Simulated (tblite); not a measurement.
## Geometry relaxation of AlClF2

The run: geometry relaxation of AlClF2 (alclf2). Method and program: GFN2-xTB geometry optimisation, gas phase (tblite 0.8.0).

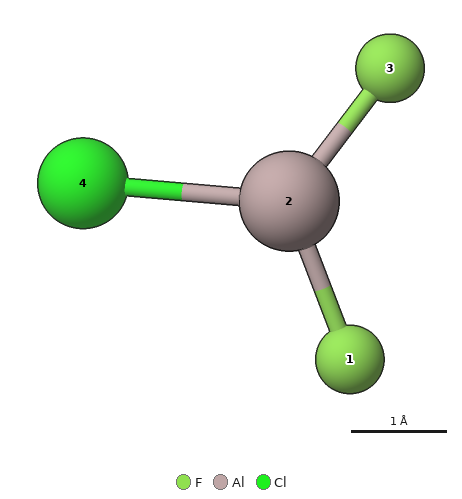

*The input geometry (ball-and-stick view, seen at a tilt; atoms are numbered from 1 in the order of the input). Sticks mark near contacts.*

## The input
```
{"job": {"kind": "relax", "xc": "GFN2-xTB", "basis": "xTB"}, "charge": 0, "multiplicity": 1}
F     -1.169500    -1.377300    -0.222100
Al    -0.036700     0.001300    -0.523900
F     -0.703500     1.649200    -0.666200
Cl     1.930200    -0.263700     0.494800
```

The first line tells a small driver script what to run in tblite; the rest is the geometry in Å.

Hardware: 1 CPU thread, shared host.

Launch command:
```bash
OMP_NUM_THREADS=1 python <driver script> task.json out
```

## What the program printed
```
step      E/eV     max force
  0    -415.69192    2.578
  1    -416.01371    2.154
  2    -416.43042    3.707
  3    -416.64751    0.821
  4    -416.67294    0.508
  5    -416.68429    0.463
  6    -416.69808    0.471
  7    -416.70779    0.249
  8    -416.70975    0.112
  9    -416.71077    0.109
 10    -416.71155    0.126
 11    -416.71304    0.145
 12    -416.71435    0.114
 13    -416.71499    0.039
 14    -416.71508    0.010
 15    -416.71508    0.009
```

## Trajectory as extended XYZ (Å, eV, eV/Å), 16 frames, from step=0 to step=15
```
4
Properties=species:S:1:pos:R:3:forces:R:3 step=0 energy=-415.69192
F    -1.1695   -1.3773   -0.2221    1.5550   1.8760  -0.8420
Al   -0.0367    0.0013   -0.5239   -0.5850   0.1080   2.4410
F    -0.7035    1.6492   -0.6662    0.9020  -2.2260  -0.2380
Cl    1.9302   -0.2637    0.4948   -1.8720   0.2430  -1.3610
4
Properties=species:S:1:pos:R:3:forces:R:3 step=1 energy=-416.01371
F    -1.1473   -1.3505   -0.2342    1.2700   1.5870  -0.7120
Al   -0.0451    0.0029   -0.4890   -0.2950   0.0710   2.1230
F    -0.6907    1.6174   -0.6696    0.7310  -1.8840  -0.1980
Cl    1.9035   -0.2602    0.4754   -1.7060   0.2270  -1.2140
4
Properties=species:S:1:pos:R:3:forces:R:3 step=2 energy=-416.43042
F    -1.0292   -1.2032   -0.3002   -2.4490  -2.7760  -0.1910
Al   -0.0729    0.0095   -0.2920    1.6510   1.3230   0.3100
F    -0.6228    1.4425   -0.6879   -0.7770   1.6180  -0.5870
Cl    1.7453   -0.2392    0.3628    1.5740  -0.1650   0.4690
4
Properties=species:S:1:pos:R:3:forces:R:3 step=3 energy=-416.64751
F    -1.0882   -1.2746   -0.2797    0.1350   0.3480  -0.2830
Al   -0.0506    0.0179   -0.3553    0.0700  -0.2210   0.7880
F    -0.6516    1.5139   -0.6865   -0.0200  -0.1800  -0.2120
Cl    1.8109   -0.2476    0.4042   -0.1850   0.0530  -0.2930
4
Properties=species:S:1:pos:R:3:forces:R:3 step=4 energy=-416.67294
F    -1.0808   -1.2628   -0.2888   -0.0950   0.0800  -0.2220
Al   -0.0495    0.0179   -0.3294   -0.0770  -0.0810   0.4960
F    -0.6475    1.4999   -0.6914   -0.1000   0.0070  -0.2070
Cl    1.7982   -0.2455    0.3922    0.2730  -0.0060  -0.0670
4
Properties=species:S:1:pos:R:3:forces:R:3 step=5 energy=-416.68429
F    -1.0791   -1.2557   -0.2978   -0.2300  -0.0810  -0.1740
Al   -0.0508    0.0173   -0.3066   -0.1220   0.0860   0.2920
F    -0.6471    1.4925   -0.6979   -0.1070   0.0250  -0.1630
Cl    1.7974   -0.2446    0.3849    0.4600  -0.0300   0.0440
4
Properties=species:S:1:pos:R:3:forces:R:3 step=6 energy=-416.69808
F    -1.0825   -1.2492   -0.3121   -0.2860  -0.1550  -0.1040
Al   -0.0545    0.0186   -0.2735   -0.0820   0.1840   0.0760
F    -0.6491    1.4844   -0.7091   -0.0900  -0.0020  -0.0780
Cl    1.8065   -0.2442    0.3773    0.4580  -0.0270   0.1050
4
Properties=species:S:1:pos:R:3:forces:R:3 step=7 energy=-416.70779
F    -1.0915   -1.2459   -0.3276   -0.1900  -0.0530  -0.0230
Al   -0.0587    0.0220   -0.2409    0.0120   0.1050  -0.0910
F    -0.6534    1.4776   -0.7212   -0.0540  -0.0580   0.0220
Cl    1.8241   -0.2442    0.3723    0.2310   0.0060   0.0920
4
Properties=species:S:1:pos:R:3:forces:R:3 step=8 energy=-416.70975
F    -1.0964   -1.2464   -0.3301   -0.1060   0.0370  -0.0070
Al   -0.0590    0.0232   -0.2381    0.0630   0.0050  -0.0780
F    -0.6556    1.4770   -0.7227   -0.0440  -0.0660   0.0330
Cl    1.8315   -0.2442    0.3736    0.0870   0.0250   0.0510
4
Properties=species:S:1:pos:R:3:forces:R:3 step=9 energy=-416.71077
F    -1.1006   -1.2465   -0.3301   -0.0420   0.0990  -0.0070
Al   -0.0574    0.0230   -0.2416    0.0820  -0.0630  -0.0340
F    -0.6577    1.4768   -0.7219   -0.0340  -0.0710   0.0280
Cl    1.8362   -0.2437    0.3762   -0.0060   0.0350   0.0140
4
Properties=species:S:1:pos:R:3:forces:R:3 step=10 energy=-416.71155
F    -1.1045   -1.2447   -0.3303   -0.0030   0.1260  -0.0090
Al   -0.0549    0.0218   -0.2445    0.0760  -0.0890  -0.0060
F    -0.6598    1.4752   -0.7209   -0.0240  -0.0740   0.0230
Cl    1.8397   -0.2428    0.3782   -0.0490   0.0370  -0.0080
4
Properties=species:S:1:pos:R:3:forces:R:3 step=11 energy=-416.71304
F    -1.1129   -1.2380   -0.3320    0.0470   0.1370  -0.0100
Al   -0.0485    0.0184   -0.2481    0.0440  -0.1030   0.0280
F    -0.6645    1.4691   -0.7189   -0.0020  -0.0680   0.0140
Cl    1.8464   -0.2400    0.3816   -0.0890   0.0340  -0.0320
4
Properties=species:S:1:pos:R:3:forces:R:3 step=12 energy=-416.71435
F    -1.1208   -1.2283   -0.3351    0.0590   0.0970  -0.0070
Al   -0.0417    0.0141   -0.2487    0.0060  -0.0790   0.0360
F    -0.6691    1.4602   -0.7173    0.0130  -0.0420   0.0060
Cl    1.8521   -0.2365    0.3838   -0.0780   0.0230  -0.0340
4
Properties=species:S:1:pos:R:3:forces:R:3 step=13 energy=-416.71499
F    -1.1241   -1.2211   -0.3377    0.0250   0.0300  -0.0030
Al   -0.0382    0.0112   -0.2466   -0.0100  -0.0310   0.0180
F    -0.6711    1.4535   -0.7168    0.0150  -0.0100   0.0010
Cl    1.8539   -0.2341    0.3838   -0.0300   0.0120  -0.0160
4
Properties=species:S:1:pos:R:3:forces:R:3 step=14 energy=-416.71508
F    -1.1236   -1.2198   -0.3384   -0.0010  -0.0020  -0.0020
Al   -0.0384    0.0108   -0.2449   -0.0050  -0.0070   0.0040
F    -0.6707    1.4523   -0.7171    0.0100   0.0010   0.0020
Cl    1.8531   -0.2337    0.3830   -0.0030   0.0080  -0.0040
4
Properties=species:S:1:pos:R:3:forces:R:3 step=15 energy=-416.71508
F    -1.1233   -1.2201   -0.3384   -0.0060  -0.0050  -0.0010
Al   -0.0387    0.0108   -0.2445   -0.0030  -0.0040   0.0000
F    -0.6703    1.4525   -0.7172    0.0090   0.0010   0.0020
Cl    1.8527   -0.2336    0.3827    0.0010   0.0080  -0.0010
```

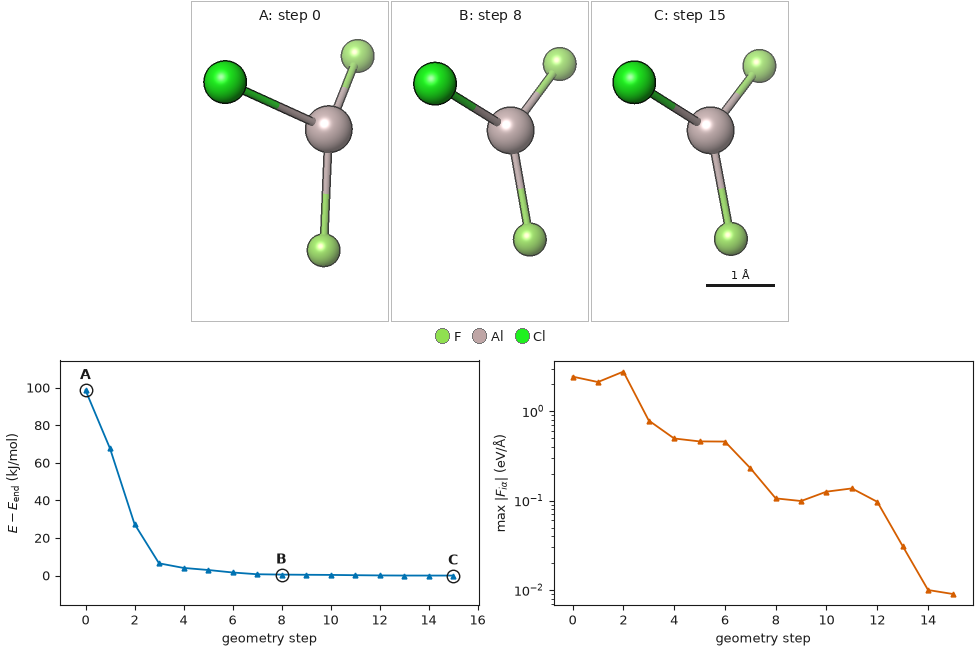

*Frames of the relaxation (ball-and-stick view, seen at a tilt) above the curves, on which the letters mark them (steps are counted from 0).*

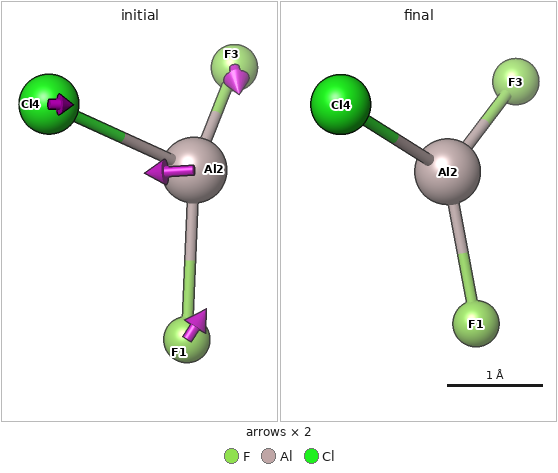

*Before (left) and after (right) the relaxation, at one scale (ball-and-stick view, seen at a tilt). The pink arrows give the displacements, magnified 2 times.*

Al2 moves most after the best rigid fit: 0.28 Å. Largest moves by element: Al 0.28 Å, F 0.21 Å, Cl 0.14 Å. Distances before and after: Al2–Cl4 2.231 → 2.008 Å, F1–Al2 1.810 → 1.643 Å, Al2–F3 1.783 → 1.643 Å. Among the angles that change: F1–Al2–Cl4 112.7° → 123.3°, F1–Al2–F3 118.9° → 112.8°, F3–Al2–Cl4 118.4° → 124.0°. Over 15 geometry steps the energy falls by 98.7 kJ/mol. The largest force component goes from 2.4 to 0.009 eV/Å. (Atoms are counted from 1 in the order of the input.)

## Results in brief

```tsv
quantity	value
outcome	converged
total energy	−416.7151 eV
peak memory	0.19 GiB
```

Run time: the GFN2-xTB geometry optimisation behind this (4 atoms in its input) took 0.06 s on one thread of Arm Neoverse V1. The machine was shared, so the time is rough.
